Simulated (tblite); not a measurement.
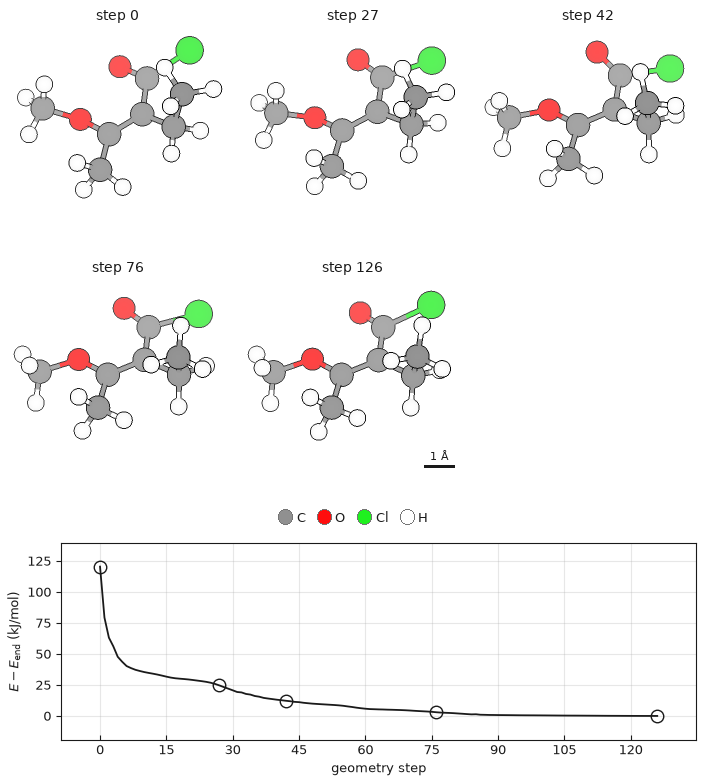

Frames of a relaxation of C$_{7}$H$_{11}$ClO$_{2}$, marked on the history of the run. Style: ball-and-stick. Shown at a tilt.

Theory: GFN2-xTB geometry optimisation, gas phase in tblite. 

Q: What happens along the run?

A: Over 126 geometry steps the energy falls by 120.4 kJ/mol. An H atom moves most after the best rigid fit: 1.23 Å. By element the largest moves are H 1.23 Å, C 0.59 Å, O 0.49 Å, Cl 0.32 Å. Near-neighbour distances that change, for instance: C–C 1.430 → 1.507 Å, C–O 1.255 → 1.191 Å, C–O 1.402 → 1.339 Å, C–Cl 1.743 → 1.802 Å. Bond angles that change, for instance: C–C–H 120.7° → 110.2°, C–C–H 121.1° → 111.8°, C–C–O 120.9° → 129.8°. Groups turn about C–O by about 60°, C–C by about 45°, C–C by about 30°. From step 0 to 27: the Cl atom moves most (0.55 Å), energy −95.8 kJ/mol. From step 27 to 42: the Cl atom moves most (0.57 Å), energy −12.3 kJ/mol. From step 42 to 76: H atoms move most (0.43 Å), energy −9.26 kJ/mol. From step 76 to 126: the Cl atom moves most (0.55 Å), energy −2.99 kJ/mol.

| step | E − E(0), kJ/mol |
| --- | --- |
| 0 | 0.00 |
| 1 | -41.09 |
| 2 | -57.24 |
| 3 | -64.25 |
| 4 | -72.69 |
| 5 | -76.68 |
| 6 | -80.15 |
| 7 | -81.81 |
| 8 | -83.19 |
| 9 | -84.15 |
| 10 | -85.02 |
| 16 | -89.47 |
| 22 | -91.88 |
| 28 | -97.13 |
| 34 | -103.16 |
| 41 | -107.72 |
| 47 | -110.14 |
| 53 | -111.59 |
| 59 | -114.18 |
| 65 | -115.33 |
| 71 | -116.23 |
| 77 | -117.68 |
| 83 | -118.90 |
| 89 | -119.63 |
| 95 | -119.86 |
| 102 | -120.01 |
| 108 | -120.14 |
| 114 | -120.26 |
| 120 | -120.36 |
| 126 | -120.40 |
